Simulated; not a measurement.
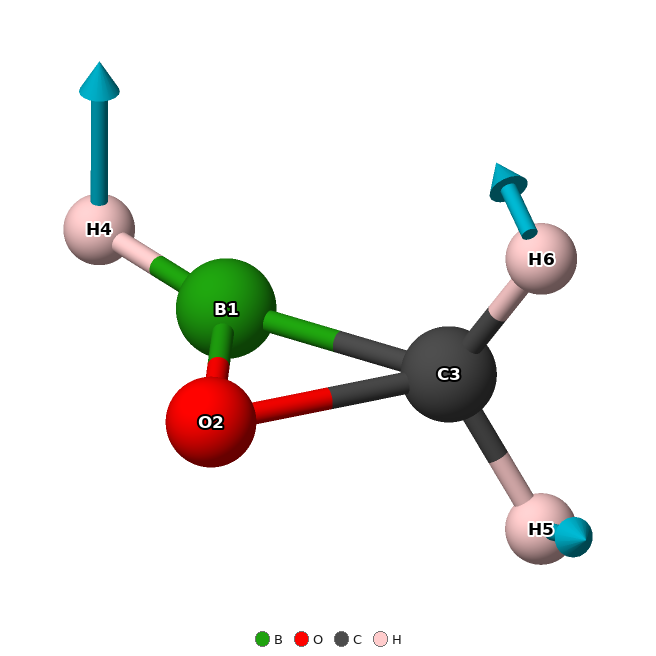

The arrows show one normal mode. Harmonic vibrations computed with RKS PBE0-D4/def2-TZVP at a stationary point of the same level.

**Estimate its harmonic wavenumber.**

697 cm⁻¹; it is mode 1 of 12 counted from the lowest.

The PBE0-D4/def2-TZVP vibrational analysis behind this (6 atoms in its input) needed 31 s (wall time) on 2 threads of Intel Xeon Platinum 8259CL. The host was shared with other jobs. The program was a development build.
